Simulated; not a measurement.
Molecular dynamics of CH₁₁FN₂Si (part 1 of 3)

- system: CH₁₁FN₂Si
- method: UHF/STO-3G

It belongs to a series of runs on one base structure; here: dynamics from the start. Figures and captions count atoms from 1; the log counts them from 0 in places.

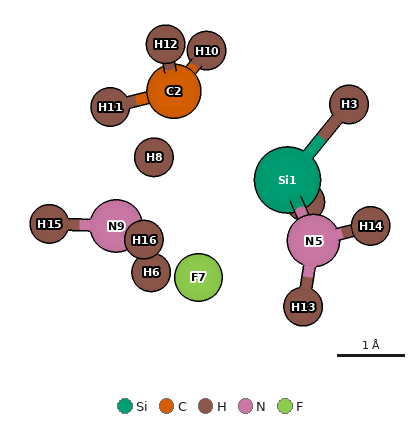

The structure as given in the input (ball-and-stick view, seen at a tilt; atoms are numbered from 1 in the order of the input).

### Results in brief

```csv
quantity,value
outcome,finished
mean temperature over the second half,2107 K
trajectory,"150 steps, 75 fs"
ensemble,nve
temperature in the input,1000.0 K
time step,0.5 fs
potential energy (last step),−14552.9980 eV
mean-field energy (last step),−14552.9980 eV
largest force (length of the vector) (last step),6.688 eV/Å
hardware,"1 thread of Arm Neoverse V2, 24 GiB of memory available, shared host"
wall time,2.4 min
peak memory,0.11 GiB
```

### Remarks

So short a trajectory is not equilibrated.

### Input
```yaml
crystal:
  periodic: [false, false, false]
  atoms:
    - { symbol: Si, position_ang: [-0.4953, 0.6608, -1.0487] }
    - { symbol: C, position_ang: [0.8231, -1.0598, -0.9053] }
    - { symbol: H, position_ang: [-1.3885, -0.0857, -1.9804] }
    - { symbol: H, position_ang: [0.1033, 1.6814, -1.8963] }
    - { symbol: "N", position_ang: [-1.6566, 0.8585, 0.2143] }
    - { symbol: H, position_ang: [0.7297, 0.773, 1.2137] }
    - { symbol: F, position_ang: [0.7242, 1.535, 0.2792] }
    - { symbol: H, position_ang: [0.4982, -0.8004, 0.4328] }
    - { symbol: "N", position_ang: [0.571, -0.4502, 1.7211] }
    - { symbol: H, position_ang: [0.8833, -1.0315, -1.9953] }
    - { symbol: H, position_ang: [1.8677, -0.9654, -0.6053] }
    - { symbol: H, position_ang: [0.4494, -2.069, -0.718] }
    - { symbol: H, position_ang: [-1.5442, 1.6157, 0.8677] }
    - { symbol: H, position_ang: [-2.6252, 0.7416, -0.024] }
    - { symbol: H, position_ang: [1.3541, -0.8342, 2.2238] }
    - { symbol: H, position_ang: [-0.2942, -0.5698, 2.2208] }
magnetization:
  spin_polarized: true
basis:
  gaussian: { orbitals: STO-3G }
hamiltonian:
  xc: hf
md:
  timestep: 0.5
  n_steps: 150
  ensemble: nve
  temperature: 1000.0
  initial_velocities: maxwell_boltzmann
  seed: 430871
```

Launch command:
```bash
dft run input.yaml --threads 1 --pin off --max-ram 2048MiB --backend cpu --events-out ev --progress --plain --runs-dir out
```

### Output
```
Engine: dft, aarch64-unknown-linux-gnu
Functional definition: HF
  exchange = exact_x
  correlation = 0
585 factors; integrals over basis functions are off by at most 1.1e-5 eV
mean field evaluation 1: about -14548.3495 eV, gradient 1.5e1 eV
mean field evaluation 2: about -14548.5645 eV, gradient 1.6e1 eV
mean field evaluation 4: about -14550.5444 eV, gradient 8.8e-1 eV
mean field evaluation 8: about -14550.5507 eV, gradient 3.5e-2 eV
mean field -14550.55074394 eV, -534.7228771222 hartree, gradient 2.1e-5 eV, S^2 0.000000; 0 other end points of the search recorded, 0 dependent functions left out
the calculation of the forces begins
reference -14550.55074394 eV, -534.7228771222 hartree; 27, 27 occupied and 13, 13 virtual orbitals, 585 factors
md step     0: t =     0.00 fs  T =  1000.0 K  F+E_penalty+E_count = -14550.55074394 eV  E_kin = 1.809640 eV  conserved = -14548.74110395 eV  (35 SCF iters)
these checks for a lower state are left out or cut short: starts, cluster_reference, orbital_swaps, neighbouring_geometries, increment
585 factors; integrals over basis functions are off by at most 1.1e-5 eV
mean field evaluation 16: about -14550.4056 eV, gradient 3.4e-4 eV
mean field -14550.40560883 eV, -534.7175435052 hartree, gradient 2.1e-5 eV, S^2 0.000000; 0 other end points of the search recorded, 0 dependent functions left out
the calculation of the forces begins
reference -14550.40560883 eV, -534.7175435052 hartree; 27, 27 occupied and 13, 13 virtual orbitals, 585 factors
md step     1: t =     0.50 fs  T =   919.7 K  F+E_penalty+E_count = -14550.40560883 eV  E_kin = 1.664362 eV  conserved = -14548.74124727 eV  (26 SCF iters)
[... from here on the SCF iterations and repeated set-up lines of each step are left out, up to the last step ...]
md step     2: t =     1.00 fs  T =   873.6 K  F+E_penalty+E_count = -14550.32121104 eV  E_kin = 1.580970 eV  conserved = -14548.74024108 eV  (26 SCF iters)
md step     3: t =     1.50 fs  T =   870.0 K  F+E_penalty+E_count = -14550.31317096 eV  E_kin = 1.574349 eV  conserved = -14548.73882182 eV  (26 SCF iters)
md step     4: t =     2.00 fs  T =   921.0 K  F+E_penalty+E_count = -14550.40433789 eV  E_kin = 1.666753 eV  conserved = -14548.73758516 eV  (28 SCF iters)
md step     5: t =     2.50 fs  T =  1037.8 K  F+E_penalty+E_count = -14550.61537700 eV  E_kin = 1.878049 eV  conserved = -14548.73732836 eV  (28 SCF iters)
md step     6: t =     3.00 fs  T =  1222.4 K  F+E_penalty+E_count = -14550.95228661 eV  E_kin = 2.212133 eV  conserved = -14548.74015340 eV  (27 SCF iters)
md step     7: t =     3.50 fs  T =  1451.3 K  F+E_penalty+E_count = -14551.37640080 eV  E_kin = 2.626397 eV  conserved = -14548.75000345 eV  (27 SCF iters)
md step     8: t =     4.00 fs  T =  1648.1 K  F+E_penalty+E_count = -14551.75254858 eV  E_kin = 2.982526 eV  conserved = -14548.77002285 eV  (27 SCF iters)
md step     9: t =     4.50 fs  T =  1673.9 K  F+E_penalty+E_count = -14551.82173903 eV  E_kin = 3.029167 eV  conserved = -14548.79257165 eV  (25 SCF iters)
md step    10: t =     5.00 fs  T =  1417.8 K  F+E_penalty+E_count = -14551.35054520 eV  E_kin = 2.565632 eV  conserved = -14548.78491324 eV  (25 SCF iters)
md step    11: t =     5.50 fs  T =  1029.9 K  F+E_penalty+E_count = -14550.59232889 eV  E_kin = 1.863812 eV  conserved = -14548.72851729 eV  (26 SCF iters)
md step    12: t =     6.00 fs  T =   922.9 K  F+E_penalty+E_count = -14550.38182643 eV  E_kin = 1.670086 eV  conserved = -14548.71174082 eV  (26 SCF iters)
md step    13: t =     6.50 fs  T =  1222.3 K  F+E_penalty+E_count = -14550.96886414 eV  E_kin = 2.211896 eV  conserved = -14548.75696835 eV  (25 SCF iters)
md step    14: t =     7.00 fs  T =  1623.1 K  F+E_penalty+E_count = -14551.72036883 eV  E_kin = 2.937140 eV  conserved = -14548.78322922 eV  (25 SCF iters)
md step    15: t =     7.50 fs  T =  1862.8 K  F+E_penalty+E_count = -14552.15273918 eV  E_kin = 3.371044 eV  conserved = -14548.78169480 eV  (25 SCF iters)
md step    16: t =     8.00 fs  T =  1896.6 K  F+E_penalty+E_count = -14552.20085341 eV  E_kin = 3.432143 eV  conserved = -14548.76871000 eV  (25 SCF iters)
md step    17: t =     8.50 fs  T =  1796.8 K  F+E_penalty+E_count = -14552.00753699 eV  E_kin = 3.251641 eV  conserved = -14548.75589629 eV  (25 SCF iters)
md step    18: t =     9.00 fs  T =  1653.8 K  F+E_penalty+E_count = -14551.74070133 eV  E_kin = 2.992722 eV  conserved = -14548.74797975 eV  (26 SCF iters)
md step    19: t =     9.50 fs  T =  1530.0 K  F+E_penalty+E_count = -14551.51258150 eV  E_kin = 2.768728 eV  conserved = -14548.74385308 eV  (27 SCF iters)
md step    20: t =    10.00 fs  T =  1461.0 K  F+E_penalty+E_count = -14551.38507011 eV  E_kin = 2.643814 eV  conserved = -14548.74125654 eV  (27 SCF iters)
md step    21: t =    10.50 fs  T =  1469.2 K  F+E_penalty+E_count = -14551.39831638 eV  E_kin = 2.658794 eV  conserved = -14548.73952206 eV  (27 SCF iters)
md step    22: t =    11.00 fs  T =  1568.5 K  F+E_penalty+E_count = -14551.57842453 eV  E_kin = 2.838427 eV  conserved = -14548.73999801 eV  (27 SCF iters)
md step    23: t =    11.50 fs  T =  1753.1 K  F+E_penalty+E_count = -14551.91745375 eV  E_kin = 3.172490 eV  conserved = -14548.74496368 eV  (26 SCF iters)
md step    24: t =    12.00 fs  T =  1982.1 K  F+E_penalty+E_count = -14552.34225889 eV  E_kin = 3.586807 eV  conserved = -14548.75545204 eV  (26 SCF iters)
md step    25: t =    12.50 fs  T =  2176.9 K  F+E_penalty+E_count = -14552.70647824 eV  E_kin = 3.939356 eV  conserved = -14548.76712270 eV  (27 SCF iters)
md step    26: t =    13.00 fs  T =  2264.0 K  F+E_penalty+E_count = -14552.86454539 eV  E_kin = 4.096999 eV  conserved = -14548.76754631 eV  (43 SCF iters)
md step    27: t =    13.50 fs  T =  2262.3 K  F+E_penalty+E_count = -14552.84542408 eV  E_kin = 4.093922 eV  conserved = -14548.75150178 eV  (25 SCF iters)
md step    28: t =    14.00 fs  T =  2282.7 K  F+E_penalty+E_count = -14552.88090792 eV  E_kin = 4.130800 eV  conserved = -14548.75010762 eV  (24 SCF iters)
md step    29: t =    14.50 fs  T =  2333.5 K  F+E_penalty+E_count = -14552.99794993 eV  E_kin = 4.222853 eV  conserved = -14548.77509706 eV  (23 SCF iters)
md step    30: t =    15.00 fs  T =  2286.4 K  F+E_penalty+E_count = -14552.91160150 eV  E_kin = 4.137477 eV  conserved = -14548.77412493 eV  (23 SCF iters)
md step    31: t =    15.50 fs  T =  2161.7 K  F+E_penalty+E_count = -14552.65707643 eV  E_kin = 3.911813 eV  conserved = -14548.74526354 eV  (24 SCF iters)
md step    32: t =    16.00 fs  T =  2129.8 K  F+E_penalty+E_count = -14552.59859020 eV  E_kin = 3.854104 eV  conserved = -14548.74448633 eV  (25 SCF iters)
md step    33: t =    16.50 fs  T =  2197.2 K  F+E_penalty+E_count = -14552.73923974 eV  E_kin = 3.976072 eV  conserved = -14548.76316738 eV  (25 SCF iters)
md step    34: t =    17.00 fs  T =  2224.9 K  F+E_penalty+E_count = -14552.79379414 eV  E_kin = 4.026224 eV  conserved = -14548.76757060 eV  (26 SCF iters)
md step    35: t =    17.50 fs  T =  2147.3 K  F+E_penalty+E_count = -14552.64673484 eV  E_kin = 3.885890 eV  conserved = -14548.76084468 eV  (26 SCF iters)
md step    36: t =    18.00 fs  T =  1996.2 K  F+E_penalty+E_count = -14552.36506552 eV  E_kin = 3.612350 eV  conserved = -14548.75271528 eV  (27 SCF iters)
md step    37: t =    18.50 fs  T =  1832.1 K  F+E_penalty+E_count = -14552.06146064 eV  E_kin = 3.315483 eV  conserved = -14548.74597799 eV  (28 SCF iters)
md step    38: t =    19.00 fs  T =  1711.5 K  F+E_penalty+E_count = -14551.83826989 eV  E_kin = 3.097181 eV  conserved = -14548.74108901 eV  (28 SCF iters)
md step    39: t =    19.50 fs  T =  1675.8 K  F+E_penalty+E_count = -14551.77171300 eV  E_kin = 3.032583 eV  conserved = -14548.73913012 eV  (27 SCF iters)
md step    40: t =    20.00 fs  T =  1741.5 K  F+E_penalty+E_count = -14551.89318394 eV  E_kin = 3.151502 eV  conserved = -14548.74168182 eV  (28 SCF iters)
md step    41: t =    20.50 fs  T =  1887.8 K  F+E_penalty+E_count = -14552.16615548 eV  E_kin = 3.416246 eV  conserved = -14548.74990909 eV  (28 SCF iters)
md step    42: t =    21.00 fs  T =  2050.9 K  F+E_penalty+E_count = -14552.47364993 eV  E_kin = 3.711304 eV  conserved = -14548.76234604 eV  (27 SCF iters)
md step    43: t =    21.50 fs  T =  2142.5 K  F+E_penalty+E_count = -14552.64910743 eV  E_kin = 3.877235 eV  conserved = -14548.77187248 eV  (26 SCF iters)
md step    44: t =    22.00 fs  T =  2111.4 K  F+E_penalty+E_count = -14552.58872788 eV  E_kin = 3.820785 eV  conserved = -14548.76794282 eV  (25 SCF iters)
md step    45: t =    22.50 fs  T =  2010.4 K  F+E_penalty+E_count = -14552.39095597 eV  E_kin = 3.638179 eV  conserved = -14548.75277686 eV  (24 SCF iters)
md step    46: t =    23.00 fs  T =  1970.5 K  F+E_penalty+E_count = -14552.30881572 eV  E_kin = 3.565975 eV  conserved = -14548.74284070 eV  (23 SCF iters)
md step    47: t =    23.50 fs  T =  2079.0 K  F+E_penalty+E_count = -14552.51165878 eV  E_kin = 3.762313 eV  conserved = -14548.74934597 eV  (24 SCF iters)
md step    48: t =    24.00 fs  T =  2276.6 K  F+E_penalty+E_count = -14552.89250889 eV  E_kin = 4.119803 eV  conserved = -14548.77270562 eV  (24 SCF iters)
md step    49: t =    24.50 fs  T =  2387.9 K  F+E_penalty+E_count = -14553.10239538 eV  E_kin = 4.321241 eV  conserved = -14548.78115463 eV  (24 SCF iters)
md step    50: t =    25.00 fs  T =  2330.1 K  F+E_penalty+E_count = -14552.98102373 eV  E_kin = 4.216724 eV  conserved = -14548.76429926 eV  (24 SCF iters)
md step    51: t =    25.50 fs  T =  2195.2 K  F+E_penalty+E_count = -14552.72008154 eV  E_kin = 3.972503 eV  conserved = -14548.74757883 eV  (25 SCF iters)
md step    52: t =    26.00 fs  T =  2094.7 K  F+E_penalty+E_count = -14552.53731534 eV  E_kin = 3.790735 eV  conserved = -14548.74658076 eV  (25 SCF iters)
md step    53: t =    26.50 fs  T =  2043.6 K  F+E_penalty+E_count = -14552.44961745 eV  E_kin = 3.698136 eV  conserved = -14548.75148143 eV  (27 SCF iters)
md step    54: t =    27.00 fs  T =  2006.5 K  F+E_penalty+E_count = -14552.38286827 eV  E_kin = 3.631005 eV  conserved = -14548.75186333 eV  (26 SCF iters)
md step    55: t =    27.50 fs  T =  1973.2 K  F+E_penalty+E_count = -14552.31911975 eV  E_kin = 3.570729 eV  conserved = -14548.74839071 eV  (26 SCF iters)
md step    56: t =    28.00 fs  T =  1963.9 K  F+E_penalty+E_count = -14552.29940199 eV  E_kin = 3.553951 eV  conserved = -14548.74545125 eV  (28 SCF iters)
md step    57: t =    28.50 fs  T =  1999.3 K  F+E_penalty+E_count = -14552.36371625 eV  E_kin = 3.617956 eV  conserved = -14548.74576009 eV  (27 SCF iters)
md step    58: t =    29.00 fs  T =  2077.8 K  F+E_penalty+E_count = -14552.50971096 eV  E_kin = 3.760057 eV  conserved = -14548.74965364 eV  (27 SCF iters)
md step    59: t =    29.50 fs  T =  2173.5 K  F+E_penalty+E_count = -14552.68825717 eV  E_kin = 3.933207 eV  conserved = -14548.75504979 eV  (27 SCF iters)
md step    60: t =    30.00 fs  T =  2253.4 K  F+E_penalty+E_count = -14552.83636258 eV  E_kin = 4.077879 eV  conserved = -14548.75848347 eV  (50 SCF iters)
md step    61: t =    30.50 fs  T =  2302.0 K  F+E_penalty+E_count = -14552.92510557 eV  E_kin = 4.165855 eV  conserved = -14548.75925024 eV  (25 SCF iters)
md step    62: t =    31.00 fs  T =  2327.9 K  F+E_penalty+E_count = -14552.97054565 eV  E_kin = 4.212684 eV  conserved = -14548.75786182 eV  (25 SCF iters)
md step    63: t =    31.50 fs  T =  2360.4 K  F+E_penalty+E_count = -14553.02645278 eV  E_kin = 4.271520 eV  conserved = -14548.75493263 eV  (25 SCF iters)
md step    64: t =    32.00 fs  T =  2418.5 K  F+E_penalty+E_count = -14553.14123753 eV  E_kin = 4.376689 eV  conserved = -14548.76454853 eV  (25 SCF iters)
md step    65: t =    32.50 fs  T =  2437.2 K  F+E_penalty+E_count = -14553.18776123 eV  E_kin = 4.410428 eV  conserved = -14548.77733337 eV  (25 SCF iters)
md step    66: t =    33.00 fs  T =  2345.3 K  F+E_penalty+E_count = -14553.00923606 eV  E_kin = 4.244174 eV  conserved = -14548.76506217 eV  (25 SCF iters)
md step    67: t =    33.50 fs  T =  2221.9 K  F+E_penalty+E_count = -14552.76661763 eV  E_kin = 4.020898 eV  conserved = -14548.74571979 eV  (25 SCF iters)
md step    68: t =    34.00 fs  T =  2185.8 K  F+E_penalty+E_count = -14552.70598159 eV  E_kin = 3.955432 eV  conserved = -14548.75054954 eV  (26 SCF iters)
md step    69: t =    34.50 fs  T =  2205.1 K  F+E_penalty+E_count = -14552.75458342 eV  E_kin = 3.990380 eV  conserved = -14548.76420304 eV  (27 SCF iters)
md step    70: t =    35.00 fs  T =  2174.6 K  F+E_penalty+E_count = -14552.69938848 eV  E_kin = 3.935185 eV  conserved = -14548.76420356 eV  (28 SCF iters)
md step    71: t =    35.50 fs  T =  2070.6 K  F+E_penalty+E_count = -14552.50173475 eV  E_kin = 3.747023 eV  conserved = -14548.75471148 eV  (28 SCF iters)
md step    72: t =    36.00 fs  T =  1949.3 K  F+E_penalty+E_count = -14552.27349830 eV  E_kin = 3.527604 eV  conserved = -14548.74589382 eV  (28 SCF iters)
md step    73: t =    36.50 fs  T =  1874.2 K  F+E_penalty+E_count = -14552.13391973 eV  E_kin = 3.391576 eV  conserved = -14548.74234407 eV  (28 SCF iters)
md step    74: t =    37.00 fs  T =  1871.9 K  F+E_penalty+E_count = -14552.13225574 eV  E_kin = 3.387493 eV  conserved = -14548.74476300 eV  (28 SCF iters)
md step    75: t =    37.50 fs  T =  1922.8 K  F+E_penalty+E_count = -14552.23194109 eV  E_kin = 3.479610 eV  conserved = -14548.75233087 eV  (27 SCF iters)
md step    76: t =    38.00 fs  T =  1970.0 K  F+E_penalty+E_count = -14552.32663987 eV  E_kin = 3.565079 eV  conserved = -14548.76156081 eV  (27 SCF iters)
md step    77: t =    38.50 fs  T =  1956.5 K  F+E_penalty+E_count = -14552.30337905 eV  E_kin = 3.540620 eV  conserved = -14548.76275913 eV  (27 SCF iters)
md step    78: t =    39.00 fs  T =  1903.5 K  F+E_penalty+E_count = -14552.19049641 eV  E_kin = 3.444700 eV  conserved = -14548.74579636 eV  (26 SCF iters)
md step    79: t =    39.50 fs  T =  1951.2 K  F+E_penalty+E_count = -14552.26264207 eV  E_kin = 3.531032 eV  conserved = -14548.73160963 eV  (26 SCF iters)
md step    80: t =    40.00 fs  T =  2184.8 K  F+E_penalty+E_count = -14552.70955038 eV  E_kin = 3.953765 eV  conserved = -14548.75578529 eV  (26 SCF iters)
md step    81: t =    40.50 fs  T =  2435.4 K  F+E_penalty+E_count = -14553.19540499 eV  E_kin = 4.407139 eV  conserved = -14548.78826634 eV  (25 SCF iters)
md step    82: t =    41.00 fs  T =  2462.7 K  F+E_penalty+E_count = -14553.24702568 eV  E_kin = 4.456550 eV  conserved = -14548.79047611 eV  (26 SCF iters)
md step    83: t =    41.50 fs  T =  2234.6 K  F+E_penalty+E_count = -14552.80987184 eV  E_kin = 4.043894 eV  conserved = -14548.76597814 eV  (26 SCF iters)
md step    84: t =    42.00 fs  T =  1937.9 K  F+E_penalty+E_count = -14552.24168972 eV  E_kin = 3.506934 eV  conserved = -14548.73475531 eV  (27 SCF iters)
md step    85: t =    42.50 fs  T =  1806.2 K  F+E_penalty+E_count = -14551.99403232 eV  E_kin = 3.268487 eV  conserved = -14548.72554531 eV  (27 SCF iters)
md step    86: t =    43.00 fs  T =  1908.4 K  F+E_penalty+E_count = -14552.19786611 eV  E_kin = 3.453543 eV  conserved = -14548.74432288 eV  (28 SCF iters)
```
